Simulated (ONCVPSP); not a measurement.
**Ni: generating and testing an ONCV potential**

Aim: build the potential from the settings below, then test how well it stands in for the atom: other configurations, scattering, ghost states and the plane-wave cutoff that it needs.

Method: ONCVPSP 4.0.1.1 (patched build), PBE, scalar-relativistic.

### Step 1. The atom and the settings

The settings as typed:

```
element                 : nickel (Ni, Z = 28)
type                    : optimised norm-conserving Vanderbilt (ONCV)
frozen core             : [Ne]
valence charge          : 18
reference configuration : 3s2 3p6 3d8 4s1 (charge +1)
partial waves           : 3s+4s: rc 1.05 bohr, ncon 5, nbas 10, qcut 14.4 1/bohr, 2 projectors; 3p: rc 0.85 bohr, ncon 4, nbas 8, qcut 11.3 1/bohr, 1 projector; 3d: rc 0.95 bohr, ncon 4, nbas 9, qcut 18 1/bohr, 3 projectors, debl 1.9 Ha
local potential         : polynomial inside 0.75 bohr (lpopt 1, dvloc0 3 Ha)
core correction         : polynomial model core, fcfact 0.45
```

An earlier all-electron run gives the scale for the radii.

All-electron outer shells of the reference configuration (PBE, scalar-relativistic, ld1.x):

| shell | level (eV) | outermost node (bohr) | outermost maximum (bohr) |
| --- | --- | --- | --- |
| 2p | -853.66 | – | 0.16 |
| 3s | -120.17 | 0.30 | 0.64 |
| 3p | -80.51 | 0.27 | 0.65 |
| 3d | -17.92 | – | 0.63 |
| 4s | -13.18 | 0.92 | 2.13 |
| 4p | -7.58 | 0.99 | 2.70 |

### Step 2. Generation

Contents of Ni.dat:

```
# ATOM AND REFERENCE CONFIGURATION
# atsym  z   nc   nv     iexc    psfile
  Ni 28.00    3    4        4      upf
#
#   n    l    f
    1    0    2.00
    2    0    2.00
    2    1    6.00
    3    0    2.00
    3    1    6.00
    3    2    8.00
    4    0    1.00
#
# PSEUDOPOTENTIAL AND OPTIMIZATION
# lmax
    2
#
#   l,   rc,      ep,       ncon, nbas, qcut
    0    1.05    0.00    5   10   14.40
    1    0.85    0.00    4    8   11.30
    2    0.95    0.00    4    9   18.00
#
# LOCAL POTENTIAL
# lloc, lpopt,  rc(5),   dvloc0
    4    1    0.75    3.00
#
# VANDERBILT-KLEINMAN-BYLANDER PROJECTORs
# l, nproj, debl
    0    2    2.60
    1    1    1.20
    2    3    1.90
#
# MODEL CORE CHARGE
# icmod, fcfact, rcfact
    1    0.45    0.00
#
# LOG DERIVATIVE ANALYSIS
# epsh1, epsh2, depsh
   -6.00    5.00    0.04
#
# OUTPUT GRID
# rlmax, drl
    6.00    0.01
#
# TEST CONFIGURATIONS
# ncnf
    4
# nvcnf
#   n    l    f
    4
    3    0    2.00
    3    1    6.00
    3    2    8.00
    4    0    2.00
#
    4
    3    0    2.00
    3    1    6.00
    3    2    8.00
    4    0    0.00
#
    4
    3    0    2.00
    3    1    6.00
    3    2    7.00
    4    0    0.00
#
    5
    3    0    2.00
    3    1    6.00
    3    2    8.00
    4    0    1.00
    4    1    1.00
#
```

The run is started by

```
$ oncvpsp.x < Ni.dat > Ni.out
```

What the program wrote to Ni.out (without the consistency checks and plot data):

```text
ONCVPSP  (Optimized Norm-Conservinng Vanderbilt PSeudopotential)
scalar-relativistic version 4.0.1.1, modified

#   n    l    f        energy (Ha)
    1    0    2.00    -3.0212971E+02
    2    0    2.00    -3.6411059E+01
    2    1    6.00    -3.1371530E+01
    3    0    2.00    -4.4161002E+00
    3    1    6.00    -2.9587233E+00
    3    2    8.00    -6.5871516E-01
    4    0    1.00    -4.8450941E-01

Reference configufation results
  iterations    27
  all-electron total energy (Ha)   -1.52019455D+03

Begin loop to  construct optimized pseudo wave functions
and semi-local pseudopoentials for all angular momenta

Calculating optimized projector #   1

 for l=   0

    Fraction of norm inside rc  0.869334
    Optimizing pswf for qcut=  14.38 a_B^-1,  ecut= 103.46 Ha
    Residual kinetic energy error=  3.38D-07 Ha

    Energy error per electron        Cutoff
         Ha          eV             Ha
         0.01000     0.27211       55.11
         0.00100     0.02721       69.69
         0.00010     0.00272       81.41
         0.00001     0.00027       91.00

Calculating optimized projector #   2

 for l=   0

    Fraction of norm inside rc  0.034922
    Optimizing pswf for qcut=  14.38 a_B^-1,  ecut= 103.46 Ha
    Residual kinetic energy error=  5.76D-08 Ha

    Energy error per electron        Cutoff
         Ha          eV             Ha
         0.01000     0.27211       39.43
         0.00100     0.02721       57.62
         0.00010     0.00272       72.70
         0.00001     0.00027       84.63

Calculating optimized projector #   1

 for l=   1

    Fraction of norm inside rc  0.645946
    Optimizing pswf for qcut=  11.30 a_B^-1,  ecut=  63.83 Ha
    Residual kinetic energy error=  1.97D-04 Ha

    Energy error per electron        Cutoff
         Ha          eV             Ha
         0.01000     0.27211       30.54
         0.00100     0.02721       38.36
         0.00010     0.00272      107.47
         0.00001     0.00027      275.70

   Wellstate for l =  2  n =  4
     eigenvalue =   1.2413
     asymptotic potential =   1.7413
     half-point radius =  2.1560

   Wellstate for l =  2  n =  5
     eigenvalue =   3.1413
     asymptotic potential =   3.6413
     half-point radius =  2.4578

Calculating optimized projector #   1

 for l=   2

    Fraction of norm inside rc  0.576987
    Optimizing pswf for qcut=  18.02 a_B^-1,  ecut= 162.39 Ha
    Residual kinetic energy error=  1.34D-07 Ha

    Energy error per electron        Cutoff
         Ha          eV             Ha
         0.01000     0.27211       92.85
         0.00100     0.02721      113.03
         0.00010     0.00272      129.33
         0.00001     0.00027      142.56

Calculating optimized projector #   2

 for l=   2

    Fraction of norm inside rc  0.106355
    Optimizing pswf for qcut=  18.02 a_B^-1,  ecut= 162.39 Ha
    Residual kinetic energy error=  1.08D-07 Ha

    Energy error per electron        Cutoff
         Ha          eV             Ha
         0.01000     0.27211       85.37
         0.00100     0.02721      107.91
         0.00010     0.00272      126.70
         0.00001     0.00027      141.33

Calculating optimized projector #   3

 for l=   2

    Fraction of norm inside rc  0.051551
    Optimizing pswf for qcut=  18.02 a_B^-1,  ecut= 162.39 Ha
    Residual kinetic energy error=  2.28D-07 Ha

    Energy error per electron        Cutoff
         Ha          eV             Ha
         0.01000     0.27211       85.32
         0.00100     0.02721      109.14
         0.00010     0.00272      128.46
         0.00001     0.00027      143.93

Construct Vanderbilt / Kleinmman-Bylander projectors

B matrix Hermiticity error, ll=   0
   1   2    4.9044E-04

  Orthonormal projector coefficients  2.4043E+01  1.4131E+00

B matrix Hermiticity error, ll=   2
   1   2    2.7564E-04
   1   3   -4.2095E-04
   2   3    1.1448E-04

  Orthonormal projector coefficients -2.5886E+01 -9.6762E+00 -1.4000E+00

Model core correction analysis
  based on d2Exc/dn_idn_j

d2excae - all-electron derivatives

   -4.193310D-02   -3.817831D-02   -2.649993D-02   -1.591990D-03
   -3.838021D-02   -3.598707D-02   -2.512766D-02   -1.397158D-03
   -2.710775D-02   -2.558557D-02   -2.040872D-02   -9.536305D-04
   -1.772429D-03   -1.589344D-03   -1.122983D-03   -1.079282D-04

d2excps - pseudofunction derivatives with no core correction

   -4.204715D-02   -3.905520D-02   -2.985132D-02   -1.632883D-03
   -3.925704D-02   -3.673603D-02   -2.813589D-02   -1.485011D-03
   -3.045882D-02   -2.859379D-02   -2.235444D-02   -1.188539D-03
   -1.813277D-03   -1.677242D-03   -1.357887D-03   -1.123520D-04

rms 2nd derivative error    1.706370E-03

Polynomial model core charge

d2excps - pseudofunction derivatives with core correction

   -4.136679D-02   -3.803886D-02   -2.893632D-02   -1.547221D-03
   -3.824068D-02   -3.534213D-02   -2.698082D-02   -1.374838D-03
   -2.954369D-02   -2.743861D-02   -2.136812D-02   -1.097344D-03
   -1.727566D-03   -1.567014D-03   -1.266643D-03   -1.039832D-04

rms 2nd derivative error    1.131375E-03

Pseudoatom total energy -169.335093

Diagnostic tests using Vanderbilt-Kleinman-Bylander pseudopotentials
  1 or more projectors used as specified by nproj input data

   l    rcore       rmatch      e in        delta e   norm test  slope test

   0   1.0512465   1.0831647  -4.4161002   0.0000071   1.0002117   1.0002215
   0   1.0512465   1.0831647  -0.4845094   0.0000136   1.0000986   1.0000747

   1   0.8526587   0.8785473  -2.9587233  -0.0000758   0.9999924   1.0000479

   2   0.9552936   0.9842984  -0.6587152  -0.0000237   1.0001418   1.0001046
   2   0.9552936   0.9842984   1.2412848  -0.0000340   1.0003475   1.0003475
   2   0.9552936   0.9842984   3.1412848   0.0000087   1.0004494   1.0004494

 Testing for bound ghosts
   n   l    E NL Schr. Eq   E Basis Diag.   E Cutoff

   1   0       -4.416093       -4.416062    405.65
   2   0       -0.484496       -0.174087    405.65

   2   1       -2.958799       -2.955719    305.39

   3   2       -0.658739       -0.635080    606.84

 Testing for highly-localized positive-energy ghosts
       l    <radius>/rc     E Basis Diag.   E Cutoff

Test configuration 0

   n   l     f        eae           eps        diff
   1   0  2.0000 -302.12970706
   2   0  2.0000  -36.41105929
   2   1  6.0000  -31.37153017
   3   0  2.0000   -4.41610021   -4.41609308    7.13D-06
   3   1  6.0000   -2.95872329   -2.95879909   -7.58D-05
   3   2  8.0000   -0.65871516   -0.65873887   -2.37D-05
   4   0  1.0000   -0.48450941   -0.48449583    1.36D-05

    Total energies and differences
      AE_ref= -1.52019455D+03  AE_tst= -1.52019455D+03  dif=  0.00D+00
      PS_ref= -1.69335093D+02  PS_tst= -1.69335093D+02  dif= -5.68D-14
      PSP excitation error=  5.68D-14

Test configuration 1

   n   l     f        eae           eps        diff
   1   0  2.0000 -301.79302479
   2   0  2.0000  -36.08165790
   2   1  6.0000  -31.04152425
   3   0  2.0000   -4.08135507   -4.08145633   -1.01D-04
   3   1  6.0000   -2.62346029   -2.62369398   -2.34D-04
   3   2  8.0000   -0.32611809   -0.32608597    3.21D-05
   4   0  2.0000   -0.20737762   -0.20738233   -4.71D-06

    Total energies and differences
      AE_ref= -1.52019455D+03  AE_tst= -1.52053716D+03  dif= -3.43D-01
      PS_ref= -1.69335093D+02  PS_tst= -1.69677738D+02  dif= -3.43D-01
      PSP excitation error=  3.32D-05

Test configuration 2

   n   l     f        eae           eps        diff
   1   0  2.0000 -302.52322818
   2   0  2.0000  -36.79354193
   2   1  6.0000  -31.75492161
   3   0  2.0000   -4.80484065   -4.80468655    1.54D-04
   3   1  6.0000   -3.34774717   -3.34760240    1.45D-04
   3   2  8.0000   -1.04241554   -1.04252436   -1.09D-04

    Total energies and differences
      AE_ref= -1.52019455D+03  AE_tst= -1.51955692D+03  dif=  6.38D-01
      PS_ref= -1.69335093D+02  PS_tst= -1.68697433D+02  dif=  6.38D-01
      PSP excitation error= -2.90D-05

Test configuration 3

   n   l     f        eae           eps        diff
   1   0  2.0000 -303.27509033
   2   0  2.0000  -37.56643301
   2   1  6.0000  -32.52586860
   3   0  2.0000   -5.53382286   -5.53411613   -2.93D-04
   3   1  6.0000   -4.06840434   -4.06885883   -4.54D-04
   3   2  7.0000   -1.72953876   -1.72931481    2.24D-04

    Total energies and differences
      AE_ref= -1.52019455D+03  AE_tst= -1.51818005D+03  dif=  2.01D+00
      PS_ref= -1.69335093D+02  PS_tst= -1.67320487D+02  dif=  2.01D+00
      PSP excitation error= -1.02D-04

Test configuration 4

   n   l     f        eae           eps        diff
   1   0  2.0000 -301.86620014
   2   0  2.0000  -36.15087028
   2   1  6.0000  -31.11097911
   3   0  2.0000   -4.15428891   -4.15393544    3.53D-04
   3   1  6.0000   -2.69660547   -2.69635695    2.49D-04
   3   2  8.0000   -0.39729886   -0.39690455    3.94D-04
   4   0  1.0000   -0.25293995   -0.25270184    2.38D-04
   4   1  1.0000   -0.07773004   -0.07785978   -1.30D-04

    Total energies and differences
      AE_ref= -1.52019455D+03  AE_tst= -1.52036827D+03  dif= -1.74D-01
      PS_ref= -1.69335093D+02  PS_tst= -1.69509124D+02  dif= -1.74D-01
      PSP excitation error=  3.16D-04
```

Wall time 7.1 s (1 thread of Neoverse-N1, shared host).

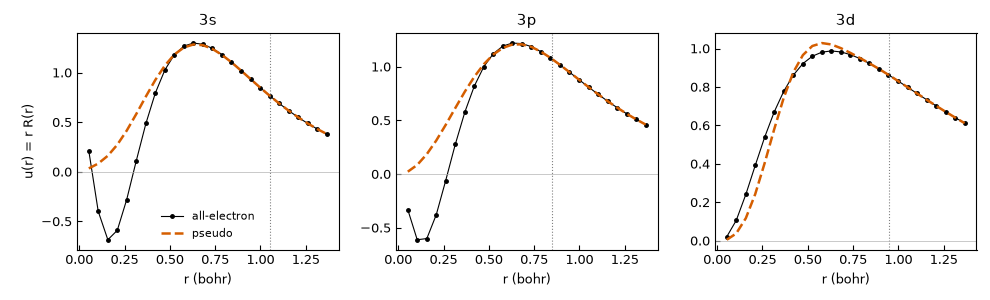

Bound waves of the atom and their pseudo partners (3s, 3p, 3d), with the matching radii dotted. The curves join 26 sampled radii, too few to resolve the innermost nodes.

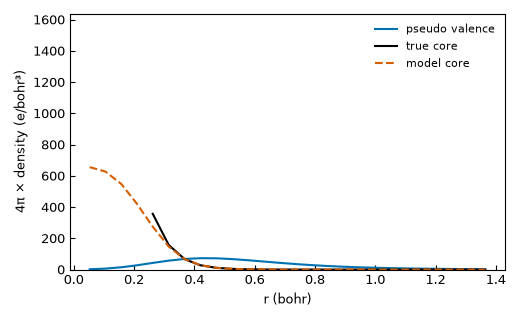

Valence density, true core and model core. The true core is left out near the nucleus, where the program caps it.

### Step 3. Transferability, from the output's test configurations

Excitation and ionisation energies from 3s2 3p6 3d8 4s1, with the error of the potential.

```tsv
valence configuration	charge	ΔE all-electron (eV)	error AE − PS (meV)
3s2 3p6 3d8 4s2	0	-9.323	+0.9
3s2 3p6 3d8 4s0	+2	17.351	-0.8
3s2 3p6 3d7 4s0	+3	54.817	-2.8
3s2 3p6 3d8 4s1 4p1	0	-4.727	+8.6
```

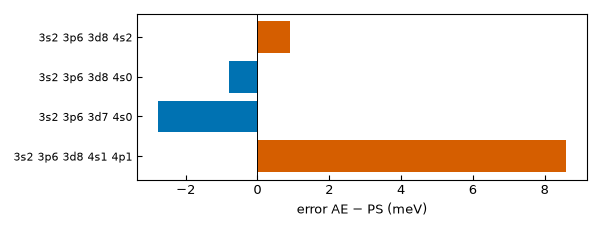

Error of the potential in each test configuration.

### Step 4. Does it scatter like the atom?

Taken from the files of the generation run. The phase is arctan(r·R′/R) of the radial function R, unwrapped, with energies in Ha. A pole is an energy at which the radial function vanishes at the test radius. The pseudo phase is shifted by a multiple of π to meet the all-electron one at the reference energy. Levels narrower than the energy grid can be missing from the poles. The last column is the largest difference on the grid between −0.5 and +0.5 Ha.

| channel | radius (bohr) | reference (Ha) | poles AE | poles PS | window around the reference with phases within 0.05 rad (Ha) | largest difference near zero (rad) |
| --- | --- | --- | --- | --- | --- | --- |
| s | 1.06 | -0.48 | -2.62 | -2.62 | the whole range | 0.000 |
| p | 0.86 | -2.96 | 2.14 | 2.03 | the whole range | 0.003 |
| d | 0.97 | -0.66 | 2.03 | 2.03 | the whole range | 0.000 |

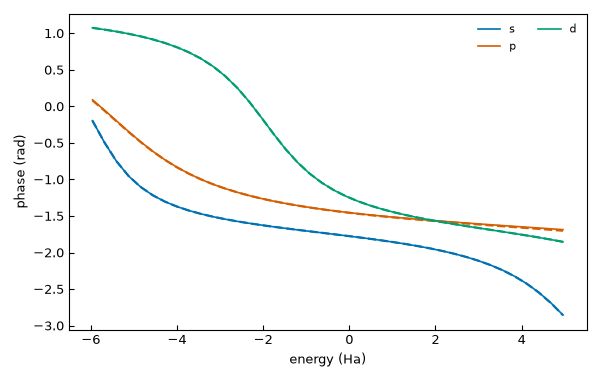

All-electron (solid) and pseudo (dashed) phases against energy.

### Step 5. Convergence and ghost test

Read off the output, the cutoffs (Ha) at which the residual kinetic energy of the hardest occupied pseudo-wave falls to 1 and 0.1 mHa per electron: 113 Ha and 129 Ha.

The program's own ghost test: no bound ghost flagged; no localised positive-energy state flagged.

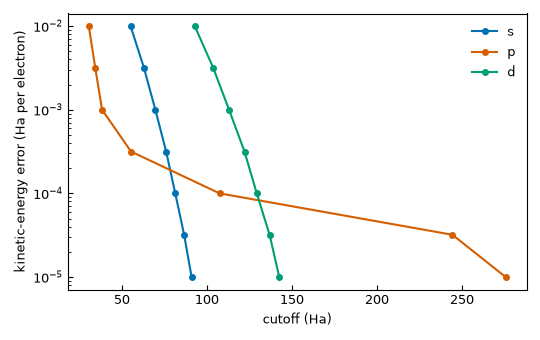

Convergence profile of the first projector's wave in each channel.

### Step 6. What came out

| quantity | value |
| --- | --- |
| cutoffs for 1 and 0.1 mHa per electron, occupied waves | 113 Ha and 129 Ha |
| bound ghosts | none found |
| GHOST(+) flags | none at low energy |
| largest test error (AE − PS) | +8.6 meV, for 3s2 3p6 3d8 4s1 4p1 |
| largest phase difference near zero energy, channels read | 0.003 rad |
| rms error of d²Exc/dn², without and with the model core | 1.71 and 1.13 mHa |

What this shows: The worst unpolarised test, 3s2 3p6 3d8 4s1 4p1, is off by 8.6 meV on 4.7 eV; by total energies transferability rates as good. It counts as very hard, with 113 Ha needed at the looser tolerance. At the looser tolerance the 3d wave is the slowest; 3s needs 70 Ha. It is free of bound ghosts as far as tested. Near zero energy the phases of the channels with partial waves agree within 0.003 rad.
